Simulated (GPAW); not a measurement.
# GeBr2 (2H monolayer): G0W0 on several meshes in GPAW

How does the mesh move the gap of GeBr2 (2H monolayer)?

Main program and level: GPAW 26.7.0; PBE and many-body steps on it, plane waves.

## Step 1: The starting structure

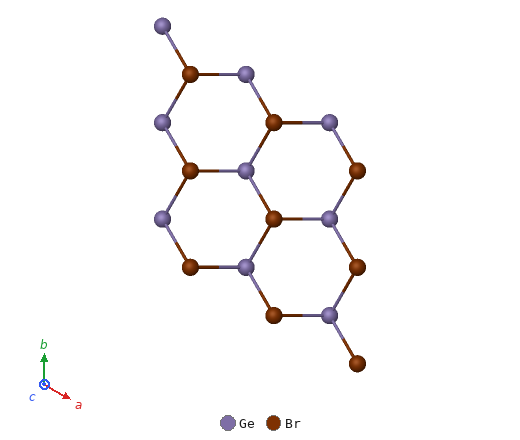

The starting structure, seen from above (germanium purple, bromine brown). 3×3×1 cells are drawn.

The cell holds 3 atoms: 1 Ge and 2 Br. Its edges and angles: a = 3.942 Å, b = 3.942 Å, c = 14.100 Å, α = 90.0°, β = 90.0°, γ = 120.0°. Vacuum lies along c.

Coordinates:

```xyz
3
Lattice="3.9419 0.0000 0.0000 -1.9709 3.4138 0.0000 0.0000 0.0000 14.1000" Properties=species:S:1:pos:R:3
Ge    0.0000    2.2758    7.0500
Br    1.9709    1.1379    8.8098
Br    1.9709    1.1379    5.2902
```

The structure was relaxed with PBE. The runs that relaxed it are not among those shown.

## Step 2: Empty states on the mesh, 9×9×1 mesh, 318 bands

This step: GPAW 26.7.0; DFT, PBE, plane waves, PAW.

The sums over transitions need many empty states on a uniform mesh; this step solves for them.

The input, run.py:

```python
import json
import numpy as np
from gpaw.mpi import world
from gpaw import GPAW

calc = GPAW('gs.gpw').fixed_density(kpts={'size': (9, 9, 1), 'gamma': True},
    parallel={'domain': 1, 'band': 1},
    txt='nscf.txt')
calc.diagonalize_full_hamiltonian(nbands=318)
calc.write('full.gpw', mode='all')
res = {}
kpts = calc.get_ibz_k_points()
res['kpts'] = kpts
res['eigenvalues'] = [calc.get_eigenvalues(kpt=k) for k in range(len(kpts))]
res['n_electrons'] = calc.get_number_of_electrons()

if world.rank == 0:
    with open('result.json', 'w') as f:
        json.dump(res, f, default=lambda x: x.tolist())
```

Launch:

```bash
mpirun -n 8 gpaw python run.py
```

Numbers of over 12 decimals in the logs are rounded to 6 here.

The log of the run:

```text
Diagonalizing LCAO Hamiltonian
Converting LCAO to pw mode
convergence criteria:
- Maximum integral of absolute [eigenst]ate change: 4e-08 eV^2 / valence electron
maximum number of iterations: 100

SCF iterations
|iter     |     time |      energy | eigst |  dens |
|iter:   1|  |             | +0.82 |       |
|iter:   2|  |             | -0.09 |       |
|iter:   3|  |             | -1.21 |       |
[...]
|iter:  11|  |             | -6.34 |       |
|iter:  12|  |             | -6.98 |       |
|iter:  13|  |             | -7.64c|       |
SCF steps: 13
  __  _  _
 | _ |_)|_||  |
 |__||  | ||/\| - 26.7.0

Input parameters:
  mode=PW(ecut=450.000000),
  convergence={'density': 1e-06, 'bands': -3},
  gpts=array([20, 20, 70]),
  kpts=MonkhorstPack(size=(9, 9, 1), gamma=True),
  maxiter=100,
  nbands=16,
  occupations=Occupations(name='fermi-dirac', width=0.001, fixmagmom=False),
  parallel={'domain': 1, 'band': 1},
  xc=XC(name='PBE')
Matrix size: 4093x4093
# Writing to full.gpw (mode='all')
  [... matrices ...]

timing:  # [seconds]
  Total: 129.963  # ━━━━━━━━━━━━━━━━━━━━━━━━━━━━━━━━━━━━━━━━━━━━━━━━━━━━━━━━━
```

Run time: 2.2 min. Hardware: 8 MPI ranks of Arm Neoverse V2, shared host; peak memory 9.7 GiB.

This step gave:

```
gap                                                           : 2.674 eV
k of the valence top                                          : 0.2222, -0.1111, 0
k of the conduction bottom                                    : 0.3333, 0.3333, 0
least direct gap                                              : 2.959 eV
k points computed                                             : 12
lowest point of the top converged band, above the valence top : 80.0297 eV
```

On this mesh the gap is 2.674 eV.

## Step 3: 9×9×1

G0W0 replaces the xc potential by the self-energy, built once from these orbitals. Only a window of levels is corrected, while the sums run over the empty bands that the input names.

This step: G0W0 on PBE, plane waves, PAW.

The input, run.py:

```python
import json
import numpy as np
from gpaw.mpi import world
from gpaw.response.g0w0 import G0W0

gw = G0W0('full.gpw',
    filename='gw',
    kpts=[0, 2, 6],
    bands=(7, 11),
    ecut=48,
    nbands=143,
    truncation='2D',
    integrate_gamma='sphere',
    q0_correction=True,
    frequencies={'type': 'nonlinear', 'domega0': 0.15, 'omega2': 15.0},
    eta=0.1,
    nblocksmax=True)
gw.calculate()
res = {mode: {k: v for k, v in r.items() if k != 'sigma_eskwn'}
       for mode, r in gw.all_results.items()}

if world.rank == 0:
    with open('result.json', 'w') as f:
        json.dump(res, f, default=lambda x: x.tolist())
```

Launch:

```bash
mpirun -n 8 gpaw python run.py
```

The log of the run:

```text
Using integrator: PointIntegrator
NonLinearFrequencyDescriptor(from 0.000 to 62.662 eV, 154 points)
Nonperiodic BCs:  [False False  True]
Using integrator: PointIntegrator
NonLinearFrequencyDescriptor(from 0.000 to 62.662 eV, 154 points)
Nonperiodic BCs:  [False False  True]
Applying analytical 2D correction to W:
    Evaluating Gamma point contribution to W on a 15x15x1 grid
  ___  _ _ _
 |   || | | |
 | | || | | |
 |__ ||_____|
 |___|

BZ k-points: Symmetries present (total): 12

  [... matrices ...]
81 k-points: 9 x 9 x 1 Monkhorst-Pack grid
12 k-points in the irreducible part of the Brillouin zone
       k-points in crystal coordinates                weights
   0:     0.00000000    0.00000000    0.00000000          1/81
   1:     0.11111111    0.00000000    0.00000000          6/81
   2:     0.22222222   -0.11111111    0.00000000          6/81
   3:     0.22222222    0.00000000    0.00000000          6/81
   4:     0.33333333   -0.11111111    0.00000000         12/81
   5:     0.33333333    0.00000000    0.00000000          6/81
   6:     0.33333333    0.33333333    0.00000000          2/81
   7:     0.44444444   -0.22222222    0.00000000          6/81
   8:     0.44444444   -0.11111111    0.00000000         12/81
   9:     0.44444444    0.00000000    0.00000000          6/81
          ...
  11:     0.44444444    0.44444444    0.00000000          6/81

Distributing spins, k-points and bands (1 x 3 x 4) over 1 process
Number of blocks: 8

Quasi particle states:
k-points (IBZ indices): [0, 2, 6]
Band range: (7, 11)
  [... matrices ...]
Computational parameters:
Plane wave cut-off: 48 eV
Number of bands: 143
Coulomb cutoff: 2D
Broadening: 0.1 eV

fxc modes: GW
Kernel: RPA
Using full-frequency real axis integration
Summing all q:

Calculating screened Coulomb potential
2D Coulomb truncation
NonLinearFrequencyDescriptor(from 0.000 to 62.662 eV, 154 points)
Removing empty qpoint cache files...

Calculating chi0 body with:
    Ground state adapter containing:
    Number of spins: 1
    Number of kpoints: 81
    Number of irreducible kpoints: 12
    Number of completely occupied states: 9
    Number of partially occupied states: 9
    Occupied states memory: 3.84521484375 M / cpu

    Linear response parametrization:
    q_c: [0.0, 0.0, 0.0]
    Number of frequency points: 154
    Planewave cutoff: 48.0
    Number of bands: 143
    Number of planewaves: 135
    Broadening (eta): 0.1
    comm.size: 8
    kncomm.size: 1
    blockcomm.size: 8

    Memory estimate of potentially large arrays:
        chi0_wGG: 5.353260 M / cpu
Integrating chi0 body.

Symmetries of q_c:
    Direct symmetries (Uq -> q): 12
    Indirect symmetries (TUq -> q): 12
In total 24 allowed symmetries.

  [... matrices ...]
12 groups of equivalent kpoints. 85.185185% reduction.

Integral kind: spectral function
Integrating chi0 head and wings.

Symmetries of q_c:
    Direct symmetries (Uq -> q): 12
    Indirect symmetries (TUq -> q): 12
In total 24 allowed symmetries.

  [... matrices ...]
12 groups of equivalent kpoints. 85.185185% reduction.

Integral kind: spectral function wings

Calculating chi0 body with:
    Ground state adapter containing:
    Number of spins: 1
    Number of kpoints: 81
    Number of irreducible kpoints: 12
    Number of completely occupied states: 9
    Number of partially occupied states: 9
[... the further q-points ...]

Results:
f:      Occupation numbers
eps:     KS-eigenvalues [eV]
vxc:     KS vxc [eV]
exx:     Exact exchange [eV]
sigma:   Self-energies [eV]
dsigma:  Self-energy derivatives
Z:       Renormalization factors
qp:      QP-energies [eV]

k-point 0 (0): (0.000, 0.000, 0.000)                GW
band       f     eps     vxc     exx   sigma  dsigma       Z      qp
                                                                   GW
   7   1.000  -3.362 -16.351 -19.622   2.399  -0.357   0.737  -4.004
   8   1.000  -3.345 -15.283 -17.834   1.734  -0.343   0.745  -3.953
   9   0.000   0.240 -12.128  -8.213  -2.721  -0.274   0.785   1.178
  10   0.000   0.868 -12.809  -8.365  -3.036  -0.299   0.770   1.951

k-point 1 (2): (0.222, -0.111, 0.000)                GW
band       f     eps     vxc     exx   sigma  dsigma       Z      qp
                                                                   GW
   7   1.000  -3.562 -16.052 -19.409   2.432  -0.366   0.732  -4.240
   8   1.000  -2.753 -16.417 -18.854   1.743  -0.327   0.753  -3.275
[...]
k-point 2 (6): (0.333, 0.333, 0.000)                GW
band       f     eps     vxc     exx   sigma  dsigma       Z      qp
                                                                   GW
[...]
8   1.000  -3.037 -15.821 -18.425   1.814  -0.340   0.746  -3.627
   9   0.000  -0.078 -12.533  -8.843  -2.473  -0.291   0.775   0.864
  10   0.000   1.720 -14.069  -9.410  -3.129  -0.367   0.732   2.840
```

Run time: 91 s. Hardware: 8 MPI ranks; peak memory 3.2 GiB; 12 min of CPU time.

Numbers from this step:

```yaml
g0w0_gap_on_the_points_computed: 4.139 eV
least_direct_g0w0_gap_on_the_computed_points: 4.491 eV
z_at_the_valence_top: 0.7534
z_at_the_conduction_bottom: 0.7745
starting_gap_on_the_mesh: 2.674 eV
k_of_the_valence_top: 0.2222, -0.1111, 0
k_of_the_conduction_bottom: 0.3333, 0.3333, 0
```

The gap on the mesh goes from 2.67 eV to 4.14 eV, a correction of +1.46 eV.

## Step 4: Empty states on the mesh, 6×6×1 mesh, 153 bands

This step: DFT, PBE, plane waves, PAW.

The input, run.py:

```python
import json
import numpy as np
from gpaw.mpi import world
from gpaw import GPAW

calc = GPAW('gs.gpw').fixed_density(kpts={'size': (6, 6, 1), 'gamma': True},
    nbands=178,
    convergence={'bands': 153},
    txt='nscf.txt')
calc.write('full.gpw', mode='all')
res = {}
kpts = calc.get_ibz_k_points()
res['kpts'] = kpts
res['eigenvalues'] = [calc.get_eigenvalues(kpt=k) for k in range(len(kpts))]
res['n_electrons'] = calc.get_number_of_electrons()

if world.rank == 0:
    with open('result.json', 'w') as f:
        json.dump(res, f, default=lambda x: x.tolist())
```

Launch:

```bash
mpirun -n 8 gpaw python run.py
```

The log of the run:

```text
Diagonalizing LCAO Hamiltonian
Converting LCAO to pw mode
convergence criteria:
- Maximum integral of absolute [eigenst]ate change: 4e-08 eV^2 / valence electron
maximum number of iterations: 100

SCF iterations
|iter     |     time |      energy | eigst |  dens |
|iter:   1|  |             | +4.33 |       |
|iter:   2|  |             | +3.11 |       |
|iter:   3|  |             | +1.99 |       |
[...]
|iter:  13|  |             | -6.93 |       |
|iter:  14|  |             | -7.24 |       |
|iter:  15|  |             | -7.68c|       |
SCF steps: 15
  __  _  _
 | _ |_)|_||  |
 |__||  | ||/\| - 26.7.0

Input parameters:
  mode=PW(ecut=450.000000),
  convergence={'bands': 153},
  gpts=array([20, 20, 70]),
  kpts=MonkhorstPack(size=(6, 6, 1), gamma=True),
  maxiter=100,
  nbands=178,
  occupations=Occupations(name='fermi-dirac', width=0.001, fixmagmom=False),
  parallel={},
  xc=XC(name='PBE')
# Writing to full.gpw (mode='all')
  [... matrices ...]

timing:  # [seconds]
  Total: 0.178  # ━━━━━━━━━━━━━━━━━━━━━━━━━━━━━━━━━━━━━━━━━━━━━━━━━━━━━━━━━━━
```

It took 22 s on 8 MPI ranks; peak memory 1.5 GiB; 2.9 min of CPU time.

This step gave:

```
gap                                                           : 2.717 eV
k of the valence top                                          : 0.3333, -0.1667, 0
k of the conduction bottom                                    : 0.3333, 0.3333, 0
least direct gap                                              : 2.959 eV
k points computed                                             : 7
lowest point of the top converged band, above the valence top : 48.41 eV
```

On this mesh the gap is 2.717 eV.

## Step 5: 6×6×1

This step: G0W0 on PBE, plane waves, PAW.

The input, run.py:

```python
import json
import numpy as np
from gpaw.mpi import world
from gpaw.response.g0w0 import G0W0

gw = G0W0('full.gpw',
    filename='gw',
    kpts=[0, 2, 4],
    bands=(7, 11),
    ecut=48,
    nbands=143,
    truncation='2D',
    integrate_gamma='sphere',
    q0_correction=True,
    frequencies={'type': 'nonlinear', 'domega0': 0.15, 'omega2': 15.0},
    eta=0.1,
    nblocksmax=True)
gw.calculate()
res = {mode: {k: v for k, v in r.items() if k != 'sigma_eskwn'}
       for mode, r in gw.all_results.items()}

if world.rank == 0:
    with open('result.json', 'w') as f:
        json.dump(res, f, default=lambda x: x.tolist())
```

Launch:

```bash
mpirun -n 8 gpaw python run.py
```

The log of the run:

```text
Using integrator: PointIntegrator
NonLinearFrequencyDescriptor(from 0.000 to 62.662 eV, 154 points)
Nonperiodic BCs:  [False False  True]
Using integrator: PointIntegrator
NonLinearFrequencyDescriptor(from 0.000 to 62.662 eV, 154 points)
Nonperiodic BCs:  [False False  True]
Applying analytical 2D correction to W:
    Evaluating Gamma point contribution to W on a 23x23x1 grid
  ___  _ _ _
 |   || | | |
 | | || | | |
 |__ ||_____|
 |___|

BZ k-points: Symmetries present (total): 12

  [... matrices ...]
36 k-points: 6 x 6 x 1 Monkhorst-Pack grid + [1/12,1/12,0.000000]
7 k-points in the irreducible part of the Brillouin zone
       k-points in crystal coordinates                weights
   0:     0.00000000    0.00000000    0.00000000          1/36
   1:     0.16666667    0.00000000    0.00000000          6/36
   2:     0.33333333   -0.16666667    0.00000000          6/36
   3:     0.33333333    0.00000000    0.00000000          6/36
   4:     0.33333333    0.33333333    0.00000000          2/36
   5:     0.50000000    0.33333333    0.00000000         12/36
   6:     0.50000000    0.50000000    0.00000000          3/36

Distributing spins, k-points and bands (1 x 3 x 4) over 1 process
Number of blocks: 8

Quasi particle states:
k-points (IBZ indices): [0, 2, 4]
Band range: (7, 11)
  [... matrices ...]
Computational parameters:
Plane wave cut-off: 48 eV
Number of bands: 143
Coulomb cutoff: 2D
Broadening: 0.1 eV

fxc modes: GW
Kernel: RPA
Using full-frequency real axis integration
Summing all q:

Calculating screened Coulomb potential
2D Coulomb truncation
NonLinearFrequencyDescriptor(from 0.000 to 62.662 eV, 154 points)
Removing empty qpoint cache files...

Calculating chi0 body with:
    Ground state adapter containing:
    Number of spins: 1
    Number of kpoints: 36
[...]
comm.size: 8
    kncomm.size: 1
    blockcomm.size: 8

    Memory estimate of potentially large arrays:
        chi0_wGG: 5.353260 M / cpu
Integrating chi0 body.

Symmetries of q_c:
    Direct symmetries (Uq -> q): 12
    Indirect symmetries (TUq -> q): 12
In total 24 allowed symmetries.

  [... matrices ...]
7 groups of equivalent kpoints. 80.555556% reduction.

Integral kind: spectral function
Integrating chi0 head and wings.

Symmetries of q_c:
    Direct symmetries (Uq -> q): 12
    Indirect symmetries (TUq -> q): 12
In total 24 allowed symmetries.

  [... matrices ...]
7 groups of equivalent kpoints. 80.555556% reduction.

Integral kind: spectral function wings

Calculating chi0 body with:
    Ground state adapter containing:
    Number of spins: 1
    Number of kpoints: 36
    Number of irreducible kpoints: 7
    Number of completely occupied states: 9
    Number of partially occupied states: 9
[... the further q-points ...]

Results:
f:      Occupation numbers
eps:     KS-eigenvalues [eV]
vxc:     KS vxc [eV]
exx:     Exact exchange [eV]
sigma:   Self-energies [eV]
dsigma:  Self-energy derivatives
Z:       Renormalization factors
qp:      QP-energies [eV]

k-point 0 (0): (0.000, 0.000, 0.000)                GW
band       f     eps     vxc     exx   sigma  dsigma       Z      qp
                                                                   GW
   7   1.000  -3.362 -16.351 -19.629   2.396  -0.351   0.740  -4.014
   8   1.000  -3.345 -15.283 -17.831   1.721  -0.337   0.748  -3.963
   9   0.000   0.240 -12.128  -8.202  -2.719  -0.278   0.783   1.185
[...]
k-point 1 (2): (0.333, -0.167, 0.000)                GW
band       f     eps     vxc     exx   sigma  dsigma       Z      qp
                                                                   GW
[...]
k-point 2 (4): (0.333, 0.333, 0.000)                GW
band       f     eps     vxc     exx   sigma  dsigma       Z      qp
                                                                   GW
[...]
9   0.000  -0.078 -12.533  -8.844  -2.459  -0.278   0.783   0.884
  10   0.000   1.720 -14.069  -9.410  -3.112  -0.364   0.733   2.855
```

Run time: 26 s. Hardware: 8 MPI ranks; peak memory 2.5 GiB; 3.5 min of CPU time.

This step gave:

```
G0W0 gap on the points computed              : 4.221 eV
least direct G0W0 gap on the computed points : 4.527 eV
Z at the valence top                         : 0.7536
Z at the conduction bottom                   : 0.7827
starting gap on the mesh                     : 2.717 eV
k of the valence top                         : 0.3333, -0.1667, 0
k of the conduction bottom                   : 0.3333, 0.3333, 0
```

Against G0W0 in GPAW (9×9×1 mesh, 143 bands, screening to 48 eV, full frequency, Hilbert transform), the gap moves by +0.082 eV.

## Step 6: Side by side

Times are wall times on 8 MPI ranks of Arm Neoverse V2, shared host, good to a factor of about two.

```csv
run,mesh,bands,screening cutoff (eV),DFT gap (eV),gap on the mesh (eV),direct (eV),time
9×9×1,9×9×1,143,48,2.674,4.139,4.491,91 s
6×6×1,6×6×1,143,48,2.717,4.221,4.527,26 s
```

## Step 7: Summary of results

* 9×9×1: 4.139 eV
* 6×6×1: 4.221 eV
* known limits: not at the basis limit; no spin-orbit coupling

6×6×1: +0.082 eV against 9×9×1, +0.042 eV of it in the start. Bands and cutoff are finite, so the gap is not at the basis limit. The miss can reach some tenths of an eV and take either sign; the mesh is an error of its own. These stock PAW sets were not made for GW; the filled d or f shell of Br and Ge lies in the frozen core, which bears on start and correction. In the G0W0 runs levels were corrected at 3 k points alone, so a gap called «on the mesh» is the least over those, and an edge elsewhere would be missed. The many-body steps are scalar-relativistic: spin-orbit coupling is not in them.

[Paths, hosts, dates, memory and timing lines, banners, echoed tables and standing remarks are left out of the program output.]

[Logs are printed without paths, hosts, clocks, repeated set-up lines and the standing remarks that a program may print on its own settings, such as how far it seeks lower states.]

[Runs of the session that timed out or met a known fault of the program may be left out.]

[Hosts, paths, dates, database ids (printed as entryN), source tags and the programs' standing remarks are cut or masked in the printed files.]
